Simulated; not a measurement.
# MoSe: a scan of the volume, part 2 of 2

This session on MoSe sets out to follow energy and moments against volume.

DFT PBEsol, scalar-relativistic, plane waves, PAW.

## (7) V/V0 = 1.1, start: antiferromagnetic, doubled cell, propagation vector (0, 1/2, 1/2)

input.yaml

```yaml
crystal:
  lattice:
    - [0.0, 2.6579681742, 2.6579681742]
    - [5.3159363485, 2.6579681742, 2.6579681742]
    - [5.3159363485, 5.3159363485, 0.0]
  atoms:
    - { symbol: Mo, position: [1.0, 0.0, 0.0], spin: 2.0 }
    - { symbol: Se, position: [0.5, 0.5, 0.0] }
    - { symbol: Mo, position: [1.0, 0.0, 0.5], spin: -2.0 }
    - { symbol: Se, position: [0.5, 0.5, 0.5] }
basis:
  ecutwfc: 420
kpoints:
  mp_grid: { grid: [14, 14, 7] }
hamiltonian:
  xc: pbesol
scf:
  occupations: { method: gaussian, width: 0.1 }
  lower_state_search: "off"
output:
  forces: true
  stress: true
  eigenvalues: true
  populations: true
magnetization:
  spin_polarized: true
```

Command:

```console
$ dft run input.yaml --threads 1 --pin off --max-ram 2560MiB --backend cpu --events-out ev --progress --plain --runs-dir out
```

The log of the run:

```text
Warning: RAYON_NUM_THREADS=1 ignored (pool sized by the plan → 1); use --threads N
Engine: dft, x86_64-unknown-linux-gnu
Pseudopotentials: kind: paw
Pseudopotential: Mo, paw, valence charge 14, recommended cutoff 420 eV (normal), Mo.paw
Pseudopotential: Se, paw, valence charge 16, recommended cutoff 420 eV (normal), Se.paw
Functional definition: PBEsol
  exchange = pbesol_x
  correlation = pbesol_c
Crystal: 4 atoms, lattice volume = 75.112 Å³
Basis set: ecut = 420 eV, 1465 PW (Γ), exchange–correlation on 54×90×108 points (8 copies of the dense FFT grid, shifted against one another)
Bands: 39, of which v1, the nominal top of the filled ones, is band 30 counted from 1 (29 counted from 0)
Symmetry: 16 space group operations
Space group: P4/mmm (ITA 123), of the structure as read, at distance tolerance 4.2e-5 Å
Magnetic group: BNS 123.350 (UNI 1010), of the structure as read, at distance tolerance 4.2e-5 Å
k-points: 144 of 1372
Non-local potential: Mo, projectors of the file, l = 0: 3, l = 1: 2, l = 2: 2, l = 3: 1
Non-local potential: Se, projectors of the file, l = 0: 2, l = 1: 2, l = 2: 3, l = 3: 1
PAW form: soft (Blöchl's): semilocal exchange-correlation on the pseudo side does not see the compensation charge
PAW frozen core: Mo, regenerated for the run's functional, and the local potential with it (the file was generated under x = pbe(κ = 0.804, μ = 0.2195149727645171), c = pbe(β = 0.06672455060314922))
PAW frozen core: Se, regenerated for the run's functional, and the local potential with it (the file was generated under x = pbe(κ = 0.804, μ = 0.2195149727645171), c = pbe(β = 0.06672455060314922))
PAW one-centre angular grid: Mo, 590 points (default); XC on 64 Gauss nodes
PAW one-centre angular grid: Se, 590 points (default); XC on 64 Gauss nodes
Initial density: superposition of atomic densities (chi_scale 0.1, normalization cell)
Starting moments: Σ|m| = 4 μB on 2 of 4 sites
Starting magnetic order: antiferromagnet; a translation exchanges its spin sublattices: spin-degenerate at every k-point
Initial wavefunctions: pseudopotential atomic-orbital guess
Functional: x = pbesol(κ = 0.804, μ = 0.12345679012345678), c = pbesol(β = 0.046)
SCF iter   1: F=—  HF=-20641.892863 eV  |F-HF|=—  |Δ(HF+E_count)|=         —  Δρ=4.48e-2 (↑4.48e-2 ↓4.48e-2)  dr2=3.90e0  dr2_m=8.27e-1  M=0.000 μB ∫|m|=3.367 μB  β_m=0.30  ethr=3.10e-3  ⟨swp⟩=5.3  Hψ=19824  notcnv=0
preconditioner: auto → Kerker (q_TF=auto, 2.628 Å⁻¹)  [metal: Δε(μ)=0.008 eV  Ē_g=8.485 eV  σ=0.100 eV  W_gap=0.04  n_scr=20 (ndim 8)  ℏωp=21.0 eV  f_vac=0.000  D(μ)=4.35/eV (n_scr^D=36)]
spin=Collinear: Kerker preconditioning applied to the charge; magnetization (m = ρ↑ − ρ↓) channel mixes plain (no charge-response kernel on spin).
SCF iter   2: F=—  HF=-20641.385484 eV  |F-HF|=—  |Δ(HF+E_count)|=   5.07e-1  Δρ=2.91e-2 (↑2.91e-2 ↓2.91e-2)  dr2=1.38e0  dr2_m=3.72e-1  M=0.000 μB ∫|m|=3.533 μB  β_m=0.30  ethr=3.10e-3  ⟨swp⟩=2.0  Hψ=7788  notcnv=0  defer=245
SCF iter   3: F=—  HF=-20641.125497 eV  |F-HF|=—  |Δ(HF+E_count)|=   2.60e-1  Δρ=1.59e-2 (↑1.59e-2 ↓1.59e-2)  dr2=4.20e-2  dr2_m=1.51e-1  M=0.000 μB ∫|m|=3.770 μB  β_m=0.30  ethr=2.31e-3  ⟨swp⟩=2.0  Hψ=7753  notcnv=0  defer=246
SCF iter   4: F=—  HF=-20641.173373 eV  |F-HF|=—  |Δ(HF+E_count)|=   4.79e-2  Δρ=1.11e-2 (↑1.11e-2 ↓1.11e-2)  dr2=1.40e-2  dr2_m=8.16e-2  M=0.000 μB ∫|m|=3.850 μB  β_m=1.00  ethr=7.01e-5  ⟨swp⟩=2.0  Hψ=11490  notcnv=0  defer=254
SCF iter   5: F=—  HF=-20641.250167 eV  |F-HF|=—  |Δ(HF+E_count)|=   7.68e-2  Δρ=4.47e-3 (↑4.47e-3 ↓4.47e-3)  dr2=1.17e-3  dr2_m=1.33e-2  M=0.000 μB ∫|m|=4.180 μB  β_m=1.00  ethr=2.33e-5  ⟨swp⟩=2.0  Hψ=10695  notcnv=0  defer=254
SCF iter   6: F=—  HF=-20641.261284 eV  |F-HF|=—  |Δ(HF+E_count)|=   1.11e-2  Δρ=2.88e-3 (↑2.88e-3 ↓2.88e-3)  dr2=1.70e-3  dr2_m=5.07e-3  M=0.000 μB ∫|m|=4.384 μB  β_m=1.00  ethr=1.95e-6  ⟨swp⟩=2.0  Hψ=9761  notcnv=0  defer=254
SCF iter   7: F=—  HF=-20641.265634 eV  |F-HF|=—  |Δ(HF+E_count)|=   4.35e-3  Δρ=2.04e-3 (↑2.04e-3 ↓2.04e-3)  dr2=3.29e-3  dr2_m=1.72e-3  M=0.000 μB ∫|m|=4.499 μB  β_m=1.00  ethr=1.95e-6  ⟨swp⟩=2.0  Hψ=9619  notcnv=0  defer=254
SCF iter   8: F=—  HF=-20641.266046 eV  |F-HF|=—  |Δ(HF+E_count)|=   4.12e-4  Δρ=8.62e-4 (↑8.62e-4 ↓8.62e-4)  dr2=2.24e-4  dr2_m=4.54e-4  M=0.000 μB ∫|m|=4.563 μB  β_m=0.30  ethr=1.95e-6  ⟨swp⟩=2.0  Hψ=9845  notcnv=0  defer=254
Mixer restart at iter 8: flushing history
spin-set hold released at iteration 8 (site moments contracting): the magnetisation degrees of freedom join the quasi-Newton model from the next iteration; the mixer history was flushed
SCF iter   9: F=—  HF=-20641.267110 eV  |F-HF|=—  |Δ(HF+E_count)|=   1.06e-3  Δρ=7.89e-4 (↑7.89e-4 ↓7.89e-4)  dr2=1.83e-4  dr2_m=3.90e-4  M=0.000 μB ∫|m|=4.577 μB  β_m=0.65  ethr=3.74e-7  ⟨swp⟩=2.0  Hψ=7620  notcnv=0  defer=255
SCF iter  10: F=—  HF=-20641.268628 eV  |F-HF|=—  |Δ(HF+E_count)|=   1.52e-3  Δρ=4.19e-4 (↑4.19e-4 ↓4.19e-4)  dr2=3.61e-5  dr2_m=1.15e-4  M=0.000 μB ∫|m|=4.628 μB  β_m=0.82  ethr=3.06e-7  ⟨swp⟩=2.0  Hψ=9755  notcnv=0  defer=255
SCF iter  11: F=—  HF=-20641.268768 eV  |F-HF|=—  |Δ(HF+E_count)|=   1.41e-4  Δρ=1.71e-4 (↑1.71e-4 ↓1.71e-4)  dr2=1.45e-5  dr2_m=1.81e-5  M=0.000 μB ∫|m|=4.651 μB  β_m=0.88  ethr=6.02e-8  ⟨swp⟩=2.0  Hψ=10049  notcnv=0  defer=258
SCF iter  12: F=—  HF=-20641.268789 eV  |F-HF|=—  |Δ(HF+E_count)|=   2.05e-5  Δρ=2.15e-5 (↑2.15e-5 ↓2.15e-5)  dr2=2.69e-7  dr2_m=2.72e-7  M=0.000 μB ∫|m|=4.665 μB  β_m=0.90  ethr=2.42e-8  ⟨swp⟩=2.0  Hψ=9742  notcnv=0  defer=258
iter 13 did not close the SCF: its close was put off for a magnetic moment that had not settled (scf_convergence_deferred on its scf_iter line)
SCF iter  13: F=-20641.268789 eV  HF=-20641.268789 eV  |F-HF|=8.49e-9  |Δ(HF+E_count)|=   3.22e-7  Δρ=4.67e-6 (↑4.67e-6 ↓4.67e-6)  dr2=1.55e-8  dr2_m=1.13e-8  M=0.000 μB ∫|m|=4.667 μB  β_m=0.95  ethr=1.67e-10  ⟨swp⟩=9.4  Hψ=24473  notcnv=0
SCF iter  14: F=-20641.268789 eV  HF=-20641.268789 eV  |F-HF|=4.37e-10  |Δ(HF+E_count)|=   1.65e-8  Δρ=1.36e-6 (↑1.36e-6 ↓1.36e-6)  dr2=2.34e-9  dr2_m=8.09e-10  M=0.000 μB ∫|m|=4.667 μB  ethr=2.58e-11  ⟨swp⟩=2.0  Hψ=16020  notcnv=0
SCF 1 converged in 14 iterations: F = -20641.268789 eV  dr2 = 2.34e-9
SCF converged after 14 iterations
Magnetization: 0.0000 μB (30.0000 up, 30.0000 down)
Absolute magnetization: 4.6687 μB (∫|ρ↑−ρ↓|, with the PAW one-centre terms)
Spin contamination: 2.0195 ħ² per cell (⟨S²⟩ above its minimum at these occupations)
Per-site moments (μB) at R_I (Å): [(1.783478216184058, 1.0964118718678126), (-0.017960246001340247, 1.0964118718678126), (-1.783478216184058, 1.0964118718678126), (0.017960246001340274, 1.0964118718678126)]
Free energy (F): -20641.268789 eV
Harris-Foulkes:  -20641.268789 eV  (|F-HF|=4.37e-10)
Internal energy: -20641.252454 eV  (E = F + TS)
E sigma→0 (E₀):  -20641.260621 eV
Entropy (-TS):   -0.016335 eV (-4.084 meV/atom)
Fermi energy:    15.475808 eV
--- Per-component energies (eV) ---
  E_band       = -851.498020
  E_kinetic    = 1122.875587
  E_local      = -6117.023577  (includes V_loc(G=0)·N_el)
  E_nonlocal   = -886.258539
  E_hartree    = 2770.772471
  E_xc         = -569.934718
  E_vxc        = -651.304707  (∫ρ·V_xc dr)
  E_paw        = -10028.157010  (= ΣΔE_a)
  E_vpaw       = 138.670996  (= ΣTr[D̂ρ^β])
  E_aug_tail   = -0.001150  (compensation charges beyond the density's cutoff)
  E_ewald      = -6935.961017
  E_core_change = 2.435500  (= ΣΔE_core)
  E_smearing   = -0.016335  (= −TS)
  E_closure    = -0.000000  (closes the sum)
  Σ components = -20641.268789   (vs F -20641.268789, Δ=0.00e0)
--- Forces (eV/Å), atoms counted from 1 ---
  atom   1  Mo    -0.00000000     0.00000000    -0.00000000
  atom   2  Se     0.00000000    -0.00000000     0.00000000
  atom   3  Mo    -0.00000000     0.00000000    -0.00000000
  atom   4  Se    -0.00000000    -0.00000000    -0.00000000
  max |Σ_I F_I| component: 9.15e-29 eV/Å
--- Stress (GPa, compression-positive) ---
       -5.599954       0.000000       0.000000
        0.000000      -4.350850      -0.000000
        0.000000      -0.000000      -4.350850
  P = ⅓ Tr σ = -4.7672 GPa (-47.672 kbar)
--- Band table (eV; the first three rows and the last of 288) ---
  k-point 0 ↑: bands = ["-46.3211", "-45.0322", "-33.5745", "-33.5716", "-33.5638", "-33.5630", "-33.5612", "-33.5612", "-33.5585", "-33.5510", "-33.5510", "-33.5506", "-20.6315", "-20.4811", "-20.4811", "-19.1852", "-19.0785", "-19.0785", "-0.1735", "0.9352", "9.3578", "11.7468", "11.7468", "11.9889", "13.1974", "13.2251", "13.2251", "13.4204", "13.4204", "13.7624", "13.8705", "13.9364", "15.1011", "16.1972", "16.1972", "16.7072", "17.4188", "18.0718", "23.3476"]
  k-point 1 ↑: bands = ["-46.3208", "-45.0318", "-33.5745", "-33.5717", "-33.5640", "-33.5629", "-33.5612", "-33.5612", "-33.5586", "-33.5511", "-33.5510", "-33.5505", "-20.6306", "-20.4900", "-20.4793", "-19.1847", "-19.0882", "-19.0766", "-0.0254", "1.0074", "9.4272", "10.5559", "11.2812", "11.7982", "12.0843", "12.3728", "12.8879", "13.5103", "14.1430", "14.1481", "14.6923", "15.1855", "16.0033", "16.1098", "16.2480", "16.6540", "18.3464", "18.9642", "23.5014"]
  k-point 2 ↑: bands = ["-46.3199", "-45.0310", "-33.5747", "-33.5720", "-33.5643", "-33.5626", "-33.5613", "-33.5612", "-33.5587", "-33.5512", "-33.5511", "-33.5503", "-20.6287", "-20.5101", "-20.4753", "-19.1836", "-19.1101", "-19.0725", "0.3661", "1.1447", "9.3004", "9.6458", "10.1850", "10.5877", "11.1117", "11.4613", "13.7442", "13.8061", "14.6501", "14.8212", "15.4776", "15.8775", "16.3685", "16.4365", "17.0346", "17.8617", "19.9140", "20.5217", "23.2357"]
  k-point 143 ↓: bands = ["-46.3174", "-45.0285", "-33.5744", "-33.5710", "-33.5633", "-33.5618", "-33.5614", "-33.5614", "-33.5584", "-33.5512", "-33.5512", "-33.5494", "-20.6237", "-20.5200", "-20.5200", "-19.1792", "-19.1191", "-19.1191", "0.9137", "0.9523", "9.3852", "9.3852", "11.7135", "11.7299", "11.7590", "11.7590", "12.0286", "12.0286", "14.3927", "14.9248", "15.1796", "16.0677", "16.0677", "16.6202", "16.8508", "16.9085", "17.6143", "18.1637", "24.6582"]
--- Löwdin populations: 4 sites ---
  site symbol       q [e]    m [muB]
     0     Mo     13.7879     2.2945
     1     Se     16.1068    -0.0187
     2     Mo     13.7879    -2.2945
     3     Se     16.1068     0.0187
  spilling = 0.003509 (of n_electrons = 60.000000)
```

It took 76 s on 1 thread of Intel Xeon at 2.50GHz (Skylake/Cascade Lake), shared host; peak memory 0.77 GiB.

Read-out: -5160.3152 eV/atom at zero smearing, pressure -4.77 GPa and no gap on the mesh. Site moments in spheres: Mo +1.78, Mo -1.78 μB; cell moment 0.00 μB.

## (8) V/V0 = 1.18, start: antiferromagnetic, doubled cell, propagation vector (0, 1/2, 1/2)

Changes to input.yaml since step 7:

```diff
@@ -2,5 +2,5 @@
   lattice:
-    - [0.0, 2.6579681742, 2.6579681742]
-    - [5.3159363485, 2.6579681742, 2.6579681742]
-    - [5.3159363485, 5.3159363485, 0.0]
+    - [0.0, 2.7209018999, 2.7209018999]
+    - [5.4418037999, 2.7209018999, 2.7209018999]
+    - [5.4418037999, 5.4418037999, 0.0]
   atoms:
```

Command:

```console
$ dft run input.yaml --threads 1 --pin off --max-ram 2560MiB --backend cpu --events-out ev --progress --plain --runs-dir out
```

The log of the run (excerpt; [...] marks lines left out):

```text
[...]
SCF converged after 13 iterations
Magnetization: 0.0000 μB (30.0000 up, 30.0000 down)
Absolute magnetization: 5.5563 μB (∫|ρ↑−ρ↓|, with the PAW one-centre terms)
Spin contamination: 2.5173 ħ² per cell (⟨S²⟩ above its minimum at these occupations)
Per-site moments (μB) at R_I (Å): [(2.1450966691528337, 1.1223720337190621), (-0.018779060659392208, 1.1223720337190621), (-2.1450966691528337, 1.1223720337190621), (0.018779060659392197, 1.1223720337190621)]
Free energy (F): -20641.026449 eV
[...]
E sigma→0 (E₀):  -20641.019524 eV
Entropy (-TS):   -0.013849 eV (-3.462 meV/atom)
Fermi energy:    14.155451 eV
[...]
--- Forces (eV/Å), atoms counted from 1 ---
  atom   1  Mo    -0.00000000     0.00000000     0.00000000
  atom   2  Se     0.00000000     0.00000000     0.00000000
  atom   3  Mo     0.00000000    -0.00000000     0.00000000
  atom   4  Se     0.00000000     0.00000000    -0.00000000
[...]
--- Stress (GPa, compression-positive) ---
       -9.750031      -0.000000      -0.000000
       -0.000000      -8.643710      -0.000000
       -0.000000      -0.000000      -8.643710
  P = ⅓ Tr σ = -9.0125 GPa (-90.125 kbar)
--- Band table (eV; the first three rows and the last of 288) ---
[...]
--- Löwdin populations: 4 sites ---
  site symbol       q [e]    m [muB]
     0     Mo     13.7063     2.7253
     1     Se     16.1954    -0.0170
     2     Mo     13.7063    -2.7253
     3     Se     16.1954     0.0170
  spilling = 0.003277 (of n_electrons = 60.000000)
```

It took 68 s on 1 thread of Intel Xeon at 2.50GHz (Skylake/Cascade Lake), shared host; peak memory 0.79 GiB.

Result: -5160.2549 eV/atom at zero smearing, pressure -9.01 GPa and no gap on the mesh. Site moments in spheres: Mo +2.15, Mo -2.15 μB; cell moment 0.00 μB.

## (9) The sweep of the volume side by side

The cell is scaled evenly at fixed fractional positions; V0 is the volume of the base cell. Start: antiferromagnetic, doubled cell, propagation vector (0, 1/2, 1/2). The moments by site are integrated in spheres around the atoms, sized by the neighbour distance.

| V/V0 | energy above the lowest (meV/atom) | pressure (GPa) | cell moment (μB) | site moments (μB) |
| --- | --- | --- | --- | --- |
| 0.80 | 523 | 59.4 | 0.00 | none over 0.05 |
| 0.86 | 230 | 34.0 | 0.00 | none over 0.05 |
| 0.92 | 73.1 | 16.1 | 0.00 | none over 0.05 |
| 0.96 | 24.6 | 7.1 | 0.00 | none over 0.05 |
| 1.00 | 6.10 | 2.4 | 0.00 | Mo +0.90, Mo -0.90 |
| 1.04 | 0.00 | 0.0 | 0.00 | Mo +1.45, Mo -1.45 |
| 1.10 | 15.2 | -4.8 | 0.00 | Mo +1.78, Mo -1.78 |
| 1.18 | 75.5 | -9.0 | 0.00 | Mo +2.15, Mo -2.15 |

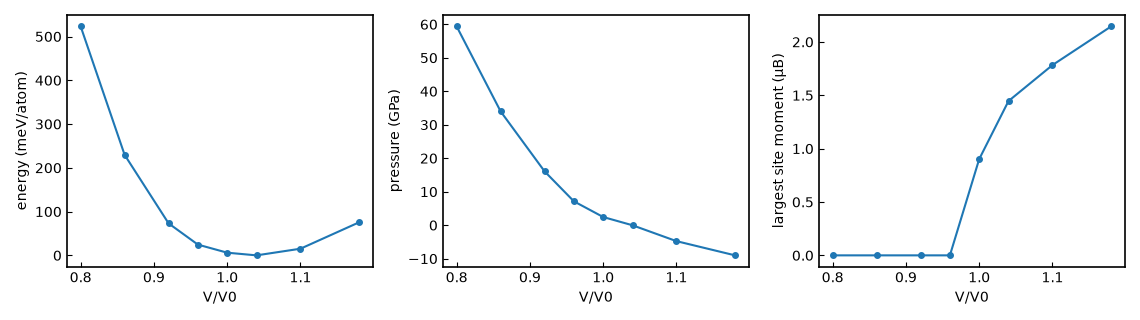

Energy above the lowest point and pressure, with the largest site moment against volume.

## (10) Summary of results

This closing draws on all 2 parts.

```
                                                                               quantity        value
lowest point, start “antiferromagnetic, doubled cell, propagation vector (0, 1/2, 1/2)”  V/V0 = 1.04
```

**Reading.** For the start “antiferromagnetic, doubled cell, propagation vector (0, 1/2, 1/2)” the lowest point lies at V/V0 = 1.04. The pressure passes through zero near V/V0 = 1.040, about 17.75 Å³/atom. The moments vanish at V/V0 = 0.96 and below and stand from 1.00 up, reaching 2.15 μB: expansion narrows the bands and favours magnetism.
